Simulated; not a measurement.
**GeSiH5F: molecular dynamics (part 1 of 4)**

GeSiH5F, computed with RHF/def2-SVPD.

It belongs to a series of runs on one base structure; here: dynamics from the highest image of the converged band.

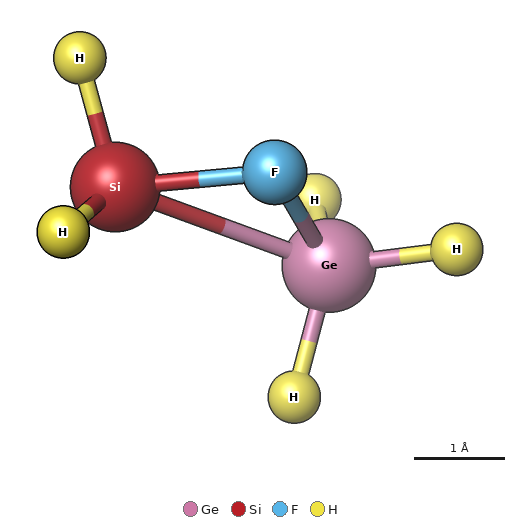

Fig. 1: The structure as given in the input (ball-and-stick view, seen at a tilt). Sticks mark near contacts. Bond lengths as drawn: F–Ge 1.97 Å, F–Si 1.87 Å, Ge–H 1.52 to 1.53 Å, Ge–Si 2.74 Å and H–Si 1.50 Å.

Input:
```yaml
crystal:
  periodic: [false, false, false]
  atoms:
    - { symbol: Ge, position_ang: [-1.12502, -0.468099, 0.406251] }
    - { symbol: Si, position_ang: [1.444387, 0.406626, 0.004853] }
    - { symbol: F, position_ang: [-0.093301, 0.358657, -1.050112] }
    - { symbol: H, position_ang: [1.805473, 1.848207, -0.170781] }
    - { symbol: H, position_ang: [2.399921, -0.246374, -0.943886] }
    - { symbol: H, position_ang: [-1.394928, 0.473019, 1.569766] }
    - { symbol: H, position_ang: [-2.323267, -0.477228, -0.550196] }
    - { symbol: H, position_ang: [-0.713164, -1.894706, 0.734107] }
basis:
  gaussian: { orbitals: def2-SVPD }
hamiltonian:
  xc: hf
md:
  timestep: 0.5
  n_steps: 200
  ensemble: nve
  temperature: 100.0
  initial_velocities: maxwell_boltzmann
  seed: 7627
```

Launch command:
```bash
dft run input.yaml --threads 2 --pin off --max-ram 3072MiB --backend cpu --events-out ev --progress --plain --runs-dir out
```

What the program printed:
```
Engine: dft, aarch64-unknown-linux-gnu
Functional definition: HF
  exchange = exact_x
  correlation = 0
1265 factors; integrals over basis functions are off by at most 5.3e-4 eV
mean field evaluation 1: about -67106.0253 eV, gradient 2.5e1 eV
mean field evaluation 2: about -67106.0399 eV, gradient 2.5e1 eV
mean field evaluation 4: about -67107.7076 eV, gradient 2.6e0 eV
mean field evaluation 8: about -67107.7487 eV, gradient 1.6e-3 eV
mean field -67107.74873933 eV, -2466.1642789046 hartree, gradient 2.4e-5 eV, S^2 0.000000; 0 other end points of the search recorded, 0 dependent functions left out
the calculation of the forces begins
reference -67107.74873933 eV, -2466.1642789046 hartree; 30, 30 occupied and 95, 95 virtual orbitals, 1265 factors
md step     0: t =     0.00 fs  T =   100.0 K  F+E_penalty+E_count = -67107.74873933 eV  E_kin = 0.077556 eV  conserved = -67107.67118333 eV  (33 SCF iters)
these checks for a lower state are left out or cut short: starts, cluster_reference, orbital_swaps, neighbouring_geometries, increment
1265 factors; integrals over basis functions are off by at most 5.4e-4 eV
mean field evaluation 16: about -67107.7484 eV, gradient 1.7e-3 eV
mean field -67107.74840541 eV, -2466.1642666332 hartree, gradient 1.7e-5 eV, S^2 0.000000; 0 other end points of the search recorded, 0 dependent functions left out
the calculation of the forces begins
reference -67107.74840541 eV, -2466.1642666332 hartree; 30, 30 occupied and 95, 95 virtual orbitals, 1265 factors
md step     1: t =     0.50 fs  T =    99.6 K  F+E_penalty+E_count = -67107.74840541 eV  E_kin = 0.077223 eV  conserved = -67107.67118243 eV  (35 SCF iters)
[... from here on the SCF iterations and repeated set-up lines of each step are left out, up to the last step ...]
md step     2: t =     1.00 fs  T =    98.2 K  F+E_penalty+E_count = -67107.74737468 eV  E_kin = 0.076196 eV  conserved = -67107.67117918 eV  (35 SCF iters)
md step     3: t =     1.50 fs  T =    96.1 K  F+E_penalty+E_count = -67107.74570046 eV  E_kin = 0.074526 eV  conserved = -67107.67117407 eV  (35 SCF iters)
md step     4: t =     2.00 fs  T =    93.2 K  F+E_penalty+E_count = -67107.74346680 eV  E_kin = 0.072299 eV  conserved = -67107.67116750 eV  (35 SCF iters)
md step     5: t =     2.50 fs  T =    89.8 K  F+E_penalty+E_count = -67107.74077990 eV  E_kin = 0.069620 eV  conserved = -67107.67116029 eV  (35 SCF iters)
md step     6: t =     3.00 fs  T =    85.9 K  F+E_penalty+E_count = -67107.73775714 eV  E_kin = 0.066604 eV  conserved = -67107.67115342 eV  (35 SCF iters)
md step     7: t =     3.50 fs  T =    81.7 K  F+E_penalty+E_count = -67107.73451497 eV  E_kin = 0.063368 eV  conserved = -67107.67114670 eV  (35 SCF iters)
md step     8: t =     4.00 fs  T =    77.4 K  F+E_penalty+E_count = -67107.73116177 eV  E_kin = 0.060021 eV  conserved = -67107.67114099 eV  (35 SCF iters)
md step     9: t =     4.50 fs  T =    73.0 K  F+E_penalty+E_count = -67107.72778929 eV  E_kin = 0.056653 eV  conserved = -67107.67113652 eV  (27 SCF iters)
md step    10: t =     5.00 fs  T =    68.8 K  F+E_penalty+E_count = -67107.72446913 eV  E_kin = 0.053336 eV  conserved = -67107.67113286 eV  (27 SCF iters)
md step    11: t =     5.50 fs  T =    64.6 K  F+E_penalty+E_count = -67107.72125439 eV  E_kin = 0.050124 eV  conserved = -67107.67113064 eV  (27 SCF iters)
md step    12: t =     6.00 fs  T =    60.7 K  F+E_penalty+E_count = -67107.71818077 eV  E_kin = 0.047052 eV  conserved = -67107.67112919 eV  (26 SCF iters)
md step    13: t =     6.50 fs  T =    56.9 K  F+E_penalty+E_count = -67107.71527349 eV  E_kin = 0.044146 eV  conserved = -67107.67112782 eV  (26 SCF iters)
md step    14: t =     7.00 fs  T =    53.4 K  F+E_penalty+E_count = -67107.71255482 eV  E_kin = 0.041429 eV  conserved = -67107.67112615 eV  (27 SCF iters)
md step    15: t =     7.50 fs  T =    50.2 K  F+E_penalty+E_count = -67107.71005097 eV  E_kin = 0.038927 eV  conserved = -67107.67112395 eV  (27 SCF iters)
md step    16: t =     8.00 fs  T =    47.3 K  F+E_penalty+E_count = -67107.70779723 eV  E_kin = 0.036676 eV  conserved = -67107.67112100 eV  (26 SCF iters)
md step    17: t =     8.50 fs  T =    44.8 K  F+E_penalty+E_count = -67107.70584077 eV  E_kin = 0.034723 eV  conserved = -67107.67111740 eV  (27 SCF iters)
md step    18: t =     9.00 fs  T =    42.7 K  F+E_penalty+E_count = -67107.70423914 eV  E_kin = 0.033126 eV  conserved = -67107.67111345 eV  (27 SCF iters)
md step    19: t =     9.50 fs  T =    41.2 K  F+E_penalty+E_count = -67107.70305500 eV  E_kin = 0.031945 eV  conserved = -67107.67110968 eV  (27 SCF iters)
md step    20: t =    10.00 fs  T =    40.3 K  F+E_penalty+E_count = -67107.70234756 eV  E_kin = 0.031241 eV  conserved = -67107.67110682 eV  (26 SCF iters)
md step    21: t =    10.50 fs  T =    40.0 K  F+E_penalty+E_count = -67107.70216181 eV  E_kin = 0.031056 eV  conserved = -67107.67110550 eV  (34 SCF iters)
md step    22: t =    11.00 fs  T =    40.5 K  F+E_penalty+E_count = -67107.70251826 eV  E_kin = 0.031412 eV  conserved = -67107.67110625 eV  (26 SCF iters)
md step    23: t =    11.50 fs  T =    41.6 K  F+E_penalty+E_count = -67107.70340457 eV  E_kin = 0.032295 eV  conserved = -67107.67110933 eV  (26 SCF iters)
md step    24: t =    12.00 fs  T =    43.4 K  F+E_penalty+E_count = -67107.70477146 eV  E_kin = 0.033657 eV  conserved = -67107.67111469 eV  (26 SCF iters)
md step    25: t =    12.50 fs  T =    45.7 K  F+E_penalty+E_count = -67107.70653371 eV  E_kin = 0.035412 eV  conserved = -67107.67112192 eV  (26 SCF iters)
md step    26: t =    13.00 fs  T =    48.3 K  F+E_penalty+E_count = -67107.70857648 eV  E_kin = 0.037446 eV  conserved = -67107.67113035 eV  (26 SCF iters)
md step    27: t =    13.50 fs  T =    51.1 K  F+E_penalty+E_count = -67107.71076607 eV  E_kin = 0.039627 eV  conserved = -67107.67113912 eV  (35 SCF iters)
md step    28: t =    14.00 fs  T =    53.9 K  F+E_penalty+E_count = -67107.71296329 eV  E_kin = 0.041816 eV  conserved = -67107.67114739 eV  (35 SCF iters)
md step    29: t =    14.50 fs  T =    56.6 K  F+E_penalty+E_count = -67107.71503724 eV  E_kin = 0.043883 eV  conserved = -67107.67115437 eV  (35 SCF iters)
md step    30: t =    15.00 fs  T =    58.9 K  F+E_penalty+E_count = -67107.71687742 eV  E_kin = 0.045718 eV  conserved = -67107.67115954 eV  (35 SCF iters)
md step    31: t =    15.50 fs  T =    60.9 K  F+E_penalty+E_count = -67107.71840224 eV  E_kin = 0.047240 eV  conserved = -67107.67116265 eV  (35 SCF iters)
md step    32: t =    16.00 fs  T =    62.4 K  F+E_penalty+E_count = -67107.71956314 eV  E_kin = 0.048399 eV  conserved = -67107.67116373 eV  (35 SCF iters)
md step    33: t =    16.50 fs  T =    63.4 K  F+E_penalty+E_count = -67107.72034391 eV  E_kin = 0.049181 eV  conserved = -67107.67116309 eV  (35 SCF iters)
md step    34: t =    17.00 fs  T =    63.9 K  F+E_penalty+E_count = -67107.72075578 eV  E_kin = 0.049595 eV  conserved = -67107.67116107 eV  (35 SCF iters)
md step    35: t =    17.50 fs  T =    64.0 K  F+E_penalty+E_count = -67107.72083031 eV  E_kin = 0.049672 eV  conserved = -67107.67115852 eV  (35 SCF iters)
md step    36: t =    18.00 fs  T =    63.8 K  F+E_penalty+E_count = -67107.72060940 eV  E_kin = 0.049454 eV  conserved = -67107.67115584 eV  (35 SCF iters)
md step    37: t =    18.50 fs  T =    63.2 K  F+E_penalty+E_count = -67107.72013701 eV  E_kin = 0.048983 eV  conserved = -67107.67115351 eV  (35 SCF iters)
md step    38: t =    19.00 fs  T =    62.3 K  F+E_penalty+E_count = -67107.71945170 eV  E_kin = 0.048300 eV  conserved = -67107.67115178 eV  (34 SCF iters)
md step    39: t =    19.50 fs  T =    61.2 K  F+E_penalty+E_count = -67107.71858228 eV  E_kin = 0.047432 eV  conserved = -67107.67115074 eV  (35 SCF iters)
md step    40: t =    20.00 fs  T =    59.8 K  F+E_penalty+E_count = -67107.71754654 eV  E_kin = 0.046396 eV  conserved = -67107.67115025 eV  (35 SCF iters)
md step    41: t =    20.50 fs  T =    58.3 K  F+E_penalty+E_count = -67107.71635370 eV  E_kin = 0.045204 eV  conserved = -67107.67114994 eV  (35 SCF iters)
md step    42: t =    21.00 fs  T =    56.6 K  F+E_penalty+E_count = -67107.71500982 eV  E_kin = 0.043860 eV  conserved = -67107.67114943 eV  (34 SCF iters)
md step    43: t =    21.50 fs  T =    54.6 K  F+E_penalty+E_count = -67107.71352470 eV  E_kin = 0.042377 eV  conserved = -67107.67114811 eV  (36 SCF iters)
md step    44: t =    22.00 fs  T =    52.6 K  F+E_penalty+E_count = -67107.71191997 eV  E_kin = 0.040774 eV  conserved = -67107.67114563 eV  (36 SCF iters)
md step    45: t =    22.50 fs  T =    50.4 K  F+E_penalty+E_count = -67107.71023545 eV  E_kin = 0.039094 eV  conserved = -67107.67114175 eV  (35 SCF iters)
md step    46: t =    23.00 fs  T =    48.2 K  F+E_penalty+E_count = -67107.70853304 eV  E_kin = 0.037397 eV  conserved = -67107.67113645 eV  (36 SCF iters)
md step    47: t =    23.50 fs  T =    46.1 K  F+E_penalty+E_count = -67107.70689668 eV  E_kin = 0.035767 eV  conserved = -67107.67113004 eV  (27 SCF iters)
md step    48: t =    24.00 fs  T =    44.2 K  F+E_penalty+E_count = -67107.70542774 eV  E_kin = 0.034305 eV  conserved = -67107.67112307 eV  (27 SCF iters)
md step    49: t =    24.50 fs  T =    42.7 K  F+E_penalty+E_count = -67107.70423609 eV  E_kin = 0.033120 eV  conserved = -67107.67111624 eV  (27 SCF iters)
md step    50: t =    25.00 fs  T =    41.7 K  F+E_penalty+E_count = -67107.70342839 eV  E_kin = 0.032318 eV  conserved = -67107.67111052 eV  (27 SCF iters)
md step    51: t =    25.50 fs  T =    41.2 K  F+E_penalty+E_count = -67107.70309444 eV  E_kin = 0.031988 eV  conserved = -67107.67110661 eV  (26 SCF iters)
md step    52: t =    26.00 fs  T =    41.5 K  F+E_penalty+E_count = -67107.70329544 eV  E_kin = 0.032190 eV  conserved = -67107.67110507 eV  (27 SCF iters)
md step    53: t =    26.50 fs  T =    42.5 K  F+E_penalty+E_count = -67107.70405531 eV  E_kin = 0.032949 eV  conserved = -67107.67110612 eV  (27 SCF iters)
md step    54: t =    27.00 fs  T =    44.2 K  F+E_penalty+E_count = -67107.70535720 eV  E_kin = 0.034248 eV  conserved = -67107.67110961 eV  (27 SCF iters)
md step    55: t =    27.50 fs  T =    46.5 K  F+E_penalty+E_count = -67107.70714598 eV  E_kin = 0.036031 eV  conserved = -67107.67111502 eV  (26 SCF iters)
md step    56: t =    28.00 fs  T =    49.3 K  F+E_penalty+E_count = -67107.70933622 eV  E_kin = 0.038215 eV  conserved = -67107.67112161 eV  (36 SCF iters)
md step    57: t =    28.50 fs  T =    52.5 K  F+E_penalty+E_count = -67107.71182422 eV  E_kin = 0.040696 eV  conserved = -67107.67112848 eV  (37 SCF iters)
md step    58: t =    29.00 fs  T =    55.9 K  F+E_penalty+E_count = -67107.71450195 eV  E_kin = 0.043367 eV  conserved = -67107.67113480 eV  (36 SCF iters)
md step    59: t =    29.50 fs  T =    59.5 K  F+E_penalty+E_count = -67107.71727034 eV  E_kin = 0.046130 eV  conserved = -67107.67113987 eV  (36 SCF iters)
md step    60: t =    30.00 fs  T =    63.1 K  F+E_penalty+E_count = -67107.72005012 eV  E_kin = 0.048907 eV  conserved = -67107.67114329 eV  (36 SCF iters)
md step    61: t =    30.50 fs  T =    66.6 K  F+E_penalty+E_count = -67107.72278828 eV  E_kin = 0.051643 eV  conserved = -67107.67114494 eV  (36 SCF iters)
md step    62: t =    31.00 fs  T =    70.0 K  F+E_penalty+E_count = -67107.72545993 eV  E_kin = 0.054315 eV  conserved = -67107.67114499 eV  (36 SCF iters)
md step    63: t =    31.50 fs  T =    73.4 K  F+E_penalty+E_count = -67107.72806555 eV  E_kin = 0.056922 eV  conserved = -67107.67114382 eV  (36 SCF iters)
md step    64: t =    32.00 fs  T =    76.7 K  F+E_penalty+E_count = -67107.73062481 eV  E_kin = 0.059483 eV  conserved = -67107.67114197 eV  (33 SCF iters)
md step    65: t =    32.50 fs  T =    80.0 K  F+E_penalty+E_count = -67107.73316822 eV  E_kin = 0.062028 eV  conserved = -67107.67113997 eV  (36 SCF iters)
md step    66: t =    33.00 fs  T =    83.3 K  F+E_penalty+E_count = -67107.73572834 eV  E_kin = 0.064590 eV  conserved = -67107.67113822 eV  (36 SCF iters)
md step    67: t =    33.50 fs  T =    86.6 K  F+E_penalty+E_count = -67107.73833251 eV  E_kin = 0.067195 eV  conserved = -67107.67113718 eV  (35 SCF iters)
md step    68: t =    34.00 fs  T =    90.1 K  F+E_penalty+E_count = -67107.74099737 eV  E_kin = 0.069860 eV  conserved = -67107.67113692 eV  (35 SCF iters)
md step    69: t =    34.50 fs  T =    93.6 K  F+E_penalty+E_count = -67107.74372728 eV  E_kin = 0.072590 eV  conserved = -67107.67113725 eV  (35 SCF iters)
md step    70: t =    35.00 fs  T =    97.2 K  F+E_penalty+E_count = -67107.74651636 eV  E_kin = 0.075378 eV  conserved = -67107.67113789 eV  (35 SCF iters)
md step    71: t =    35.50 fs  T =   100.9 K  F+E_penalty+E_count = -67107.74935363 eV  E_kin = 0.078215 eV  conserved = -67107.67113833 eV  (35 SCF iters)
md step    72: t =    36.00 fs  T =   104.6 K  F+E_penalty+E_count = -67107.75223091 eV  E_kin = 0.081093 eV  conserved = -67107.67113801 eV  (35 SCF iters)
md step    73: t =    36.50 fs  T =   108.3 K  F+E_penalty+E_count = -67107.75515185 eV  E_kin = 0.084015 eV  conserved = -67107.67113639 eV  (35 SCF iters)
md step    74: t =    37.00 fs  T =   112.2 K  F+E_penalty+E_count = -67107.75814055 eV  E_kin = 0.087007 eV  conserved = -67107.67113307 eV  (35 SCF iters)
md step    75: t =    37.50 fs  T =   116.2 K  F+E_penalty+E_count = -67107.76124822 eV  E_kin = 0.090120 eV  conserved = -67107.67112794 eV  (35 SCF iters)
md step    76: t =    38.00 fs  T =   120.5 K  F+E_penalty+E_count = -67107.76455573 eV  E_kin = 0.093435 eV  conserved = -67107.67112095 eV  (35 SCF iters)
md step    77: t =    38.50 fs  T =   125.1 K  F+E_penalty+E_count = -67107.76817245 eV  E_kin = 0.097060 eV  conserved = -67107.67111254 eV  (35 SCF iters)
md step    78: t =    39.00 fs  T =   130.4 K  F+E_penalty+E_count = -67107.77222965 eV  E_kin = 0.101126 eV  conserved = -67107.67110347 eV  (33 SCF iters)
md step    79: t =    39.50 fs  T =   136.4 K  F+E_penalty+E_count = -67107.77686994 eV  E_kin = 0.105775 eV  conserved = -67107.67109451 eV  (33 SCF iters)
md step    80: t =    40.00 fs  T =   143.3 K  F+E_penalty+E_count = -67107.78223459 eV  E_kin = 0.111148 eV  conserved = -67107.67108651 eV  (33 SCF iters)
md step    81: t =    40.50 fs  T =   151.3 K  F+E_penalty+E_count = -67107.78845031 eV  E_kin = 0.117370 eV  conserved = -67107.67108015 eV  (33 SCF iters)
md step    82: t =    41.00 fs  T =   160.6 K  F+E_penalty+E_count = -67107.79561839 eV  E_kin = 0.124543 eV  conserved = -67107.67107582 eV  (33 SCF iters)
md step    83: t =    41.50 fs  T =   171.1 K  F+E_penalty+E_count = -67107.80380808 eV  E_kin = 0.132734 eV  conserved = -67107.67107375 eV  (33 SCF iters)
md step    84: t =    42.00 fs  T =   183.1 K  F+E_penalty+E_count = -67107.81305481 eV  E_kin = 0.141981 eV  conserved = -67107.67107353 eV  (34 SCF iters)
md step    85: t =    42.50 fs  T =   196.4 K  F+E_penalty+E_count = -67107.82336483 eV  E_kin = 0.152290 eV  conserved = -67107.67107464 eV  (33 SCF iters)
md step    86: t =    43.00 fs  T =   211.0 K  F+E_penalty+E_count = -67107.83472380 eV  E_kin = 0.163647 eV  conserved = -67107.67107636 eV  (33 SCF iters)
md step    87: t =    43.50 fs  T =   227.0 K  F+E_penalty+E_count = -67107.84710831 eV  E_kin = 0.176030 eV  conserved = -67107.67107791 eV  (33 SCF iters)
md step    88: t =    44.00 fs  T =   244.2 K  F+E_penalty+E_count = -67107.86049790 eV  E_kin = 0.189419 eV  conserved = -67107.67107861 eV  (33 SCF iters)
md step    89: t =    44.50 fs  T =   262.8 K  F+E_penalty+E_count = -67107.87488556 eV  E_kin = 0.203808 eV  conserved = -67107.67107805 eV  (33 SCF iters)
md step    90: t =    45.00 fs  T =   282.6 K  F+E_penalty+E_count = -67107.89028458 eV  E_kin = 0.219209 eV  conserved = -67107.67107605 eV  (33 SCF iters)
md step    91: t =    45.50 fs  T =   303.9 K  F+E_penalty+E_count = -67107.90673132 eV  E_kin = 0.235659 eV  conserved = -67107.67107270 eV  (33 SCF iters)
md step    92: t =    46.00 fs  T =   326.5 K  F+E_penalty+E_count = -67107.92428366 eV  E_kin = 0.253215 eV  conserved = -67107.67106840 eV  (33 SCF iters)
md step    93: t =    46.50 fs  T =   350.7 K  F+E_penalty+E_count = -67107.94301543 eV  E_kin = 0.271952 eV  conserved = -67107.67106355 eV  (33 SCF iters)
md step    94: t =    47.00 fs  T =   376.4 K  F+E_penalty+E_count = -67107.96300881 eV  E_kin = 0.291950 eV  conserved = -67107.67105861 eV  (34 SCF iters)
md step    95: t =    47.50 fs  T =   404.0 K  F+E_penalty+E_count = -67107.98434609 eV  E_kin = 0.313292 eV  conserved = -67107.67105430 eV  (33 SCF iters)
md step    96: t =    48.00 fs  T =   433.3 K  F+E_penalty+E_count = -67108.00710112 eV  E_kin = 0.336050 eV  conserved = -67107.67105088 eV  (34 SCF iters)
md step    97: t =    48.50 fs  T =   464.5 K  F+E_penalty+E_count = -67108.03133406 eV  E_kin = 0.360286 eV  conserved = -67107.67104842 eV  (34 SCF iters)
md step    98: t =    49.00 fs  T =   497.8 K  F+E_penalty+E_count = -67108.05708902 eV  E_kin = 0.386042 eV  conserved = -67107.67104704 eV  (33 SCF iters)
md step    99: t =    49.50 fs  T =   533.0 K  F+E_penalty+E_count = -67108.08439467 eV  E_kin = 0.413348 eV  conserved = -67107.67104633 eV  (33 SCF iters)
md step   100: t =    50.00 fs  T =   570.2 K  F+E_penalty+E_count = -67108.11326939 eV  E_kin = 0.442224 eV  conserved = -67107.67104587 eV  (33 SCF iters)
md step   101: t =    50.50 fs  T =   609.5 K  F+E_penalty+E_count = -67108.14372849 eV  E_kin = 0.472683 eV  conserved = -67107.67104512 eV  (33 SCF iters)
md step   102: t =    51.00 fs  T =   650.8 K  F+E_penalty+E_count = -67108.17579314 eV  E_kin = 0.504750 eV  conserved = -67107.67104347 eV  (33 SCF iters)
md step   103: t =    51.50 fs  T =   694.3 K  F+E_penalty+E_count = -67108.20949935 eV  E_kin = 0.538459 eV  conserved = -67107.67104064 eV  (33 SCF iters)
md step   104: t =    52.00 fs  T =   739.9 K  F+E_penalty+E_count = -67108.24490425 eV  E_kin = 0.573868 eV  conserved = -67107.67103642 eV  (32 SCF iters)
md step   105: t =    52.50 fs  T =   787.9 K  F+E_penalty+E_count = -67108.28208919 eV  E_kin = 0.611058 eV  conserved = -67107.67103101 eV  (34 SCF iters)
md step   106: t =    53.00 fs  T =   838.3 K  F+E_penalty+E_count = -67108.32115717 eV  E_kin = 0.650132 eV  conserved = -67107.67102468 eV  (33 SCF iters)
```

The run behind this (8 atoms in its input) took 11 min of wall time on 2 threads of Arm Neoverse N1, with a peak memory of 0.29 GiB. The host was shared, so the time is rough. The program was a development build.
